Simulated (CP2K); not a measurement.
# Cyanooxirane: O 1s absorption

The O K edge of one free molecule of cyanooxirane (C₃H₃NO), computed by linear-response time-dependent DFT in CP2K (PBE with 45 % exact exchange, aug-cc-pVDZ basis) at a relaxed geometry; the core level is corrected by the GW2X method. Each line is drawn as a Gaussian of 0.4 eV full width. The dashed line marks the ionisation threshold.

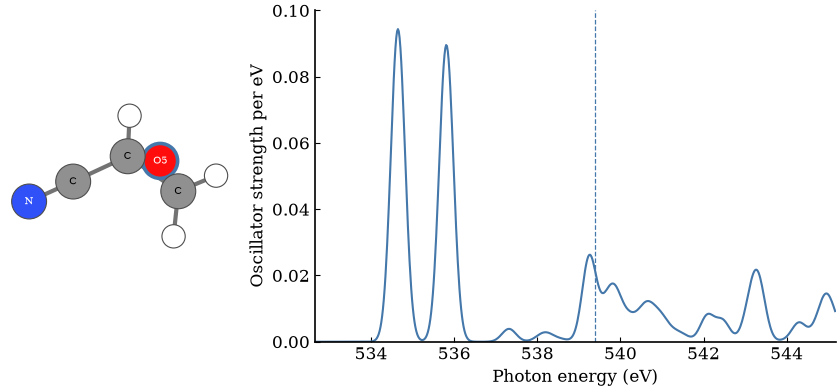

The first maximum lies at 534.6 eV, 4.7 eV below the threshold at 539.4 eV. Vibrations and relativity are left out; lines and thresholds can be off by up to about 3 eV. Lines above the threshold stand for a continuum and depend on the basis set.

The run (CP2K, core-level spectrum, PBEh(45%), all-electron, C3H3NO, 8 atoms, basis aug-cc-pVDZ) took 14 s on 2 threads of Arm Neoverse V2, shared host.
